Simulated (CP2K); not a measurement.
**SbH3S (SMILES [SH][SbH2]), step by step**

We compute a structure relaxation (PM6), then molecular dynamics (PM6) of SbH3S. 

Program for the calculation: CP2K 2026.2.

1 further run of the same task is left out (set aside as unsound or not needed).

## 1. The molecule

SbH3S has 5 atoms, charge 0, and is taken as a singlet. SMILES: `[SH][SbH2]`. The shape comes from GFN2-xTB, which is rough for such elements, and wasn't checked as a minimum. This is one conformer, not always the lowest. The run starts from this shape.

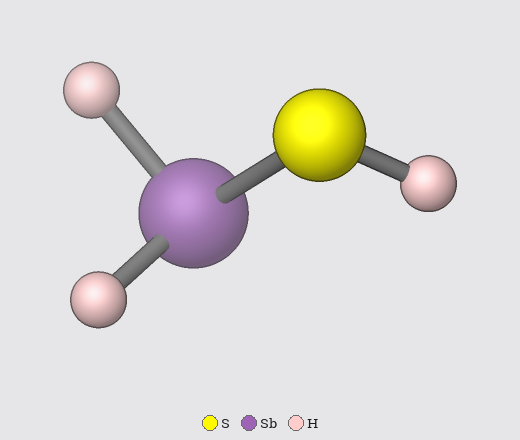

The structure, seen from a chosen angle (sulfur yellow, antimony purple, hydrogen pink).

## 2. A geometry optimisation at PM6 (run 1)

Contents of molecule.xyz:

```xyz
5

S      0.664580    -0.972950     0.853620
Sb    -0.362220     0.372310    -0.863760
H      0.313270    -2.141030     0.339930
H     -1.388710     1.143970     0.254200
H      0.773090     1.597700    -0.583990
```

Contents of molecule.inp:

```
&GLOBAL
  PROJECT molecule
  RUN_TYPE GEO_OPT
  PRINT_LEVEL LOW
&END GLOBAL
&FORCE_EVAL
  METHOD QUICKSTEP
  &DFT
    ! Quickstep
    &QS
      METHOD PM6
      EPS_DEFAULT 1.0E-10
      &SE
        &COULOMB
          CUTOFF [angstrom] 50
          RC_RANGE [angstrom] 0
        &END COULOMB
        &EXCHANGE
          CUTOFF [angstrom] 50
          RC_RANGE [angstrom] 0
        &END EXCHANGE
      &END SE
    &END QS
    &POISSON
      PERIODIC NONE
      POISSON_SOLVER ANALYTIC
    &END POISSON
    &SCF
      SCF_GUESS ATOMIC
      EPS_SCF 1.0E-06
      MAX_SCF 100
      ADDED_MOS 2
      &DIAGONALIZATION
        ALGORITHM STANDARD
      &END DIAGONALIZATION
      &MIXING
        METHOD DIRECT_P_MIXING
        ALPHA 0.4
      &END MIXING
    &END SCF
    &PRINT
      &MOMENTS
        PERIODIC F
        REFERENCE COM
        MAX_MOMENT 1
      &END MOMENTS
      &MULLIKEN OFF
      &END MULLIKEN
      &HIRSHFELD OFF
      &END HIRSHFELD
    &END PRINT
  &END DFT
  &SUBSYS
    &CELL
      ABC 14.2 15.7 13.7
      PERIODIC NONE
    &END CELL
    &TOPOLOGY
      COORD_FILE_NAME molecule.xyz
      COORD_FILE_FORMAT XYZ
      &CENTER_COORDINATES
      &END CENTER_COORDINATES
    &END TOPOLOGY
  &END SUBSYS
&END FORCE_EVAL
&MOTION
  &GEO_OPT
    OPTIMIZER BFGS
    MAX_ITER 100
    MAX_FORCE 4.5E-04
    RMS_FORCE 3.0E-04
  &END GEO_OPT
  &PRINT
    &TRAJECTORY
      &EACH
        GEO_OPT 1
      &END EACH
    &END TRAJECTORY
    &FORCES ON
      &EACH
        GEO_OPT 1
      &END EACH
    &END FORCES
    &RESTART OFF
    &END RESTART
    &RESTART_HISTORY OFF
    &END RESTART_HISTORY
  &END PRINT
&END MOTION
```

Run with:

```console
$ OMP_NUM_THREADS=1 cp2k.psmp molecule.inp > molecule.out
```

What it wrote:

```text
CP2K| version string:                                       CP2K version 2026.2
 CP2K| Input file name                                              molecule.inp

 GLOBAL| Basis set file name                                           BASIS_SET
 GLOBAL| Potential file name                                           POTENTIAL
 GLOBAL| Coordinate file name                                       molecule.xyz
 GLOBAL| Method name                                                        CP2K
 GLOBAL| Project name                                                   molecule
 GLOBAL| Run type                                                        GEO_OPT
 GLOBAL| FFT library                                                       FFTW3
 GLOBAL| Diagonalization library                                       ScaLAPACK
 GLOBAL| Global print level                                                  LOW
 GLOBAL| Total number of message passing processes                             1
 GLOBAL| Number of threads for this process                                    1
 GLOBAL| CPU model name                                                  UNKNOWN

 GENERATE|  Preliminary Number of Bonds generated:                             0
 GENERATE|  Achieved consistency in connectivity generation.

                                   2008 - 2015

 SEMIEMPIRICAL|                             Coulomb Integral cutoff/taper values
 SEMIEMPIRICAL| Cutoff [a.u.]                                             94.486
 SEMIEMPIRICAL| Taper  [a.u.]                                             94.486
 SEMIEMPIRICAL| Range  [a.u.]                                              0.000

 SEMIEMPIRICAL|                            Exchange Integral cutoff/taper values
 SEMIEMPIRICAL| Cutoff [a.u.]                                             94.486
 SEMIEMPIRICAL| Taper  [a.u.]                                             94.486
 SEMIEMPIRICAL| Range  [a.u.]                                              0.000

 TOTAL NUMBERS AND MAXIMUM NUMBERS

  Total number of            - Atomic kinds:                                   3
                             - Atoms:                                          5
                             - Shell sets:                                     9
                             - Shells:                                         9
                             - Primitive Cartesian functions:                 54
                             - Cartesian basis functions:                     23
                             - Spherical basis functions:                     21

  Maximum angular momentum of the orbital basis functions:                     2

 SCF PARAMETERS         Density guess:                                    ATOMIC
                        --------------------------------------------------------
                        max_scf:                                             100
                        max_scf_history:                                       0
                        max_diis:                                              4
                        --------------------------------------------------------
                        eps_scf:                                        1.00E-06
                        eps_scf_history:                                0.00E+00
                        eps_diis:                                       1.00E-01
                        eps_eigval:                                     1.00E-05
                        --------------------------------------------------------
                        level_shift [a.u.]:                             0.000000
                        added MOs                                         2    0
                        --------------------------------------------------------
                        Mixing method:                           DIRECT_P_MIXING
                        --------------------------------------------------------
                        No outer SCF

 BFGS| Use rational function optimization for step estimation:                NO
 BFGS| Use model Hessian for initial guess:                                  YES
 BFGS| Restart Hessian:                                                       NO
 BFGS| Trust radius:                                                       0.472

 *******************************************************************************
 ***                     STARTING GEOMETRY OPTIMIZATION                      ***
 ***                                   BFGS                                  ***
 *******************************************************************************

 Extrapolation method: initial_guess

 Number of electrons:                                                         14
 Number of occupied orbitals:                                                  7
 Number of molecular orbitals:                                                 9

 Number of orbital functions:                                                 21
 Number of independent orbital functions:                                     21

 SCF WAVEFUNCTION OPTIMIZATION

[... 39 lines left out ...]
 SE_DIPOLE| Moment [a.u.]           0.57869823      -0.61625209       0.77036196
[... 55 lines left out ...]
  Heat of formation [kcal/mol]:                                12.15560254845544
[... 22 lines left out ...]
 OPT| Maximum step size is converged                                          NO
[... 30 lines left out ...]
  Step     Update method      Time    Convergence         Total energy    Change
[... 36 lines left out ...]
 SE_DIPOLE| Derivative [a.u.]       0.00000000       0.00000000       0.00000000
[... 25 lines left out ...]
 OPT| Maximum gradient is converged                                           NO
[... 54 lines left out ...]
 SE_DIPOLE| Dipole type                                             non-periodic
[... 23 lines left out ...]
 OPT| Convergence limit for RMS step size                           0.0015000000
[... 47 lines left out ...]
  *** SCF run converged in    17 steps ***
[... 21 lines left out ...]
 OPT| Total energy [hartree]                                      -12.5296362891
[... 21 lines left out ...]
 OPT| Convergence limit for RMS gradient                            0.0003000000
[... 53 lines left out ...]
 SE_DIPOLE| Moment [a.u.]           0.58293661      -0.75135393       0.72235714
[... 23 lines left out ...]
 OPT| RMS step size is converged                                              NO
[... 54 lines left out ...]
  Total energy [eV]:                                         -340.94929058241155
[... 24 lines left out ...]
 OPT| Convergence limit for maximum step size                       0.0030000000
[... 12 lines left out ...]
 OPT| RMS gradient is converged                                              YES
[... 50 lines left out ...]
 SE_DIPOLE| Moment [Debye]          1.44264428      -1.89674272       1.86727270
[... 25 lines left out ...]
 OPT| Convergence limit for maximum gradient                        0.0004500000
[... 53 lines left out ...]
  Heat of formation [kcal/mol]:                                10.38852074743438
[... 22 lines left out ...]
 OPT| Maximum step size is converged                                          NO
[... 30 lines left out ...]
  Step     Update method      Time    Convergence         Total energy    Change
[... 37 lines left out ...]
 SE_DIPOLE| Derivative [a.u.]       0.00000000       0.00000000       0.00000000
[... 25 lines left out ...]
 OPT| Maximum gradient is converged                                           NO
[... 54 lines left out ...]
 SE_DIPOLE| Dipole type                                             non-periodic
[... 23 lines left out ...]
 OPT| Convergence limit for RMS step size                           0.0015000000
[... 50 lines left out ...]
  *** SCF run converged in    20 steps ***
[... 21 lines left out ...]
 OPT| Total energy [hartree]                                      -12.5297601774
[... 21 lines left out ...]
 OPT| Convergence limit for RMS gradient                            0.0003000000
[... 53 lines left out ...]
 SE_DIPOLE| Moment [a.u.]           0.46542914      -0.76134921       0.78474121
[... 23 lines left out ...]
 OPT| RMS step size is converged                                              NO
[... 56 lines left out ...]
  Total energy [eV]:                                         -340.95257817383458
[... 24 lines left out ...]
 OPT| Convergence limit for maximum step size                       0.0030000000
[... 12 lines left out ...]
 OPT| RMS gradient is converged                                              YES
[... 53 lines left out ...]
 SE_DIPOLE| Moment [Debye]          1.09586045      -1.94121936       2.03401924
[... 25 lines left out ...]
 OPT| Convergence limit for maximum gradient                        0.0004500000
[... 55 lines left out ...]
  Heat of formation [kcal/mol]:                                10.33226299942357
[... 22 lines left out ...]
 OPT| Maximum step size is converged                                          NO
[... 30 lines left out ...]
  Step     Update method      Time    Convergence         Total energy    Change
[... 36 lines left out ...]
 SE_DIPOLE| Derivative [a.u.]       0.00000000       0.00000000       0.00000000
[... 5 lines left out ...]
 OPT| Optimization method                                                   BFGS
 OPT| Total energy [hartree]                                      -12.5297786051
 OPT| Effective energy change [hartree]                            -0.0000000533
 OPT| Predicted energy change [hartree]                            -0.0000000404
 OPT| Scaling factor                                                0.0000000000
 OPT| Step size                                                     0.0013706265
 OPT| Trust radius                                                  0.4724315332
 OPT| Decrease in energy                                                     YES
 OPT| Used time [s]                                                        0.028
 OPT|
 OPT| Maximum step size                                             0.0013706265
 OPT| Convergence limit for maximum step size                       0.0030000000
 OPT| Maximum step size is converged                                         YES
 OPT|
 OPT| RMS step size                                                 0.0005341452
 OPT| Convergence limit for RMS step size                           0.0015000000
 OPT| RMS step size is converged                                             YES
 OPT|
 OPT| Maximum gradient                                              0.0000447088
 OPT| Convergence limit for maximum gradient                        0.0004500000
 OPT| Maximum gradient is converged                                          YES
 OPT|
 OPT| RMS gradient                                                  0.0000180646
 OPT| Convergence limit for RMS gradient                            0.0003000000
 OPT| RMS gradient is converged                                              YES
 OPT| **************************************************************************
 OPT| Estimated peak process memory after this step [MiB]                    139

 *******************************************************************************
 ***                    GEOMETRY OPTIMIZATION COMPLETED                      ***
 *******************************************************************************

 write_final_structure: Optimization converged, writing XYZ file gladly:
  molecule-FINAL-1_16.xyz

 write_final_structure: Optimization converged, writing CIF file gladly:
  molecule-FINAL-1_16.cif

 write_final_structure: Done!

                    Reevaluating energy at the minimum

 Extrapolation method: ASPC

 Number of electrons:                                                         14
 Number of occupied orbitals:                                                  7
 Number of molecular orbitals:                                                 9

 Number of orbital functions:                                                 21
 Number of independent orbital functions:                                     21

 SCF WAVEFUNCTION OPTIMIZATION

  Step     Update method      Time    Convergence         Total energy    Change
  ------------------------------------------------------------------------------
     1 P_Mix/Diag. 0.40E+00    0.0     0.00954306       -12.5295885477 -1.25E+01
     2 P_Mix/Diag. 0.40E+00    0.0     0.00773500       -12.5296299954 -4.14E-05
     3 DIIS/Diag.  0.78E-03    0.0     0.01345792       -12.5296655398 -3.55E-05
     4 DIIS/Diag.  0.32E-03    0.0     0.00072892       -12.5297763232 -1.11E-04
     5 DIIS/Diag.  0.43E-03    0.0     0.00048446       -12.5297745055  1.82E-06
     6 DIIS/Diag.  0.35E-03    0.0     0.00239138       -12.5297757235 -1.22E-06
     7 DIIS/Diag.  0.67E-04    0.0     0.00043936       -12.5297785144 -2.79E-06
     8 DIIS/Diag.  0.38E-04    0.0     0.00034391       -12.5297785737 -5.93E-08
     9 DIIS/Diag.  0.17E-04    0.0     0.00017830       -12.5297785980 -2.43E-08
    10 DIIS/Diag.  0.55E-05    0.0     0.00006251       -12.5297786039 -5.89E-09
    11 DIIS/Diag.  0.26E-05    0.0     0.00002601       -12.5297786049 -9.38E-10
    12 DIIS/Diag.  0.14E-05    0.0     0.00000580       -12.5297786050 -1.90E-10
    13 DIIS/Diag.  0.95E-06    0.0     0.00000324       -12.5297786051 -2.22E-11
    14 DIIS/Diag.  0.66E-06    0.0     0.00000330       -12.5297786051 -5.73E-12
    15 DIIS/Diag.  0.37E-06    0.0     0.00000118       -12.5297786051 -3.72E-12
    16 DIIS/Diag.  0.28E-06    0.0     0.00000161       -12.5297786051 -9.13E-13
    17 DIIS/Diag.  0.15E-06    0.0     0.00000172       -12.5297786051 -6.45E-13
    18 DIIS/Diag.  0.29E-06    0.0     0.00000085       -12.5297786051  6.25E-13

  *** SCF run converged in    18 steps ***

  Core-core repulsion energy [eV]:                            364.03218325892163
  Core Hamiltonian energy [eV]:                              -519.02278143984290
  Two-electron integral energy [eV]:                         -371.92403415881569
  Electronic energy [eV]:                                    -704.98479851925072

  Total energy [eV]:                                         -340.95261526032914

  Atomic reference energy [eV]:                               341.40066310437243
  Heat of formation [kcal/mol]:                                10.33222955716113

 SE_DIPOLE| Dipole type                                             non-periodic
 SE_DIPOLE| Moment [a.u.]           0.44197974      -0.76349233       0.79551669
 SE_DIPOLE| Moment [Debye]          1.12340033      -1.94060376       2.02200156
 SE_DIPOLE| Derivative [a.u.]       0.00000000       0.00000000       0.00000000

 ENERGY| Total FORCE_EVAL ( QS ) energy [hartree]            -12.529778605073780

 MEMORY| Estimated peak process memory [MiB]                                 139

 -------------------------------------------------------------------------------
 -                                                                             -
 -                                T I M I N G                                  -
 -                                                                             -
 -------------------------------------------------------------------------------
 SUBROUTINE                       CALLS  ASD         SELF TIME        TOTAL TIME
                                MAXIMUM       AVERAGE  MAXIMUM  AVERAGE  MAXIMUM
 CP2K                                 1  1.0    0.002    0.002    0.501    0.501
 cp_geo_opt                           1  2.0    0.000    0.000    0.493    0.493
 geoopt_bfgs                          1  3.0    0.003    0.003    0.493    0.493
 cp_eval_at                          18  4.0    0.002    0.002    0.483    0.483
 qs_forces                           17  5.0    0.001    0.001    0.456    0.456
 qs_energies                         18  5.9    0.001    0.001    0.455    0.455
 scf_env_do_scf                      18  6.9    0.001    0.001    0.420    0.420
 scf_env_do_scf_inner_loop          327  7.9    0.015    0.015    0.420    0.420
 qs_scf_new_mos                     327  8.9    0.003    0.003    0.289    0.289
 calculate_dm_sparse                344  9.9    0.001    0.001    0.192    0.192
 cp_dbcsr_plus_fm_fm_t              344 10.9    0.003    0.003    0.190    0.190
 dbcsr_multiply_generic             344 11.9    0.009    0.009    0.144    0.144
 rebuild_ks_matrix                  344  9.8    0.001    0.001    0.102    0.102
 build_se_fock_matrix               344 10.8    0.002    0.002    0.101    0.101
 qs_ks_update_qs_env                327  8.9    0.001    0.001    0.094    0.094
 -------------------------------------------------------------------------------

 -------------------------------------------------------------------------------
```

Run time: 0.74 s. Hardware: 1 thread of Arm Neoverse V1, shared host.

Steps, from the record of the run:

| step | energy from the first frame kept (eV) | largest force (eV/Å) |
| --- | --- | --- |
| 1 | 0.0000 | 0.6428 |
| 2 | -0.0714 | 0.2056 |
| 3 | -0.0734 | 0.1007 |
| 4 | -0.0752 | 0.0631 |
| 5 | -0.0754 | 0.0422 |
| 6 | -0.0757 | 0.0355 |
| 7 | -0.0760 | 0.0762 |
| 8 | -0.0766 | 0.1524 |
| 9 | -0.0772 | 0.1558 |
| 10 | -0.0782 | 0.0820 |
| 11 | -0.0786 | 0.0487 |
| 12 | -0.0789 | 0.0273 |
| 13 | -0.0790 | 0.0193 |
| 14 | -0.0790 | 0.0473 |
| 15 | -0.0791 | 0.0058 |
| 16 | -0.0791 | 0.0024 |
| 17 | -0.0791 | 0.0024 |

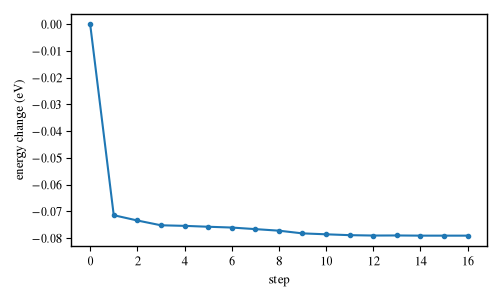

Energy along the run.

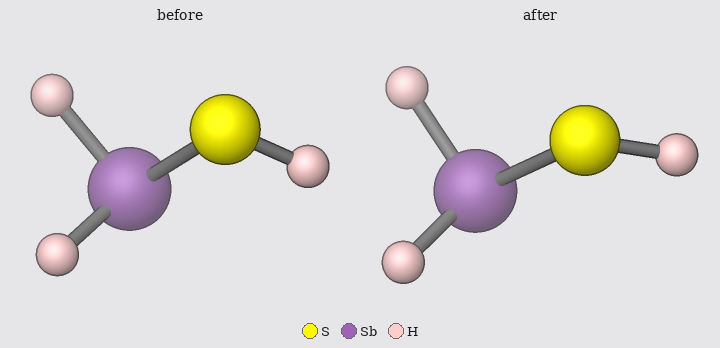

Before and after, at one scale.

After the run. Bond lengths: S1–Sb2 2.478 Å, S1–H3 1.361 Å, Sb2–H4 1.715 Å, Sb2–H5 1.715 Å. Angles: S1–Sb2–H4 95.5°, S1–Sb2–H5 95.5°, Sb2–S1–H3 107.0°, H4–Sb2–H5 98.9°.

(Part 1 of 2 ends here.)
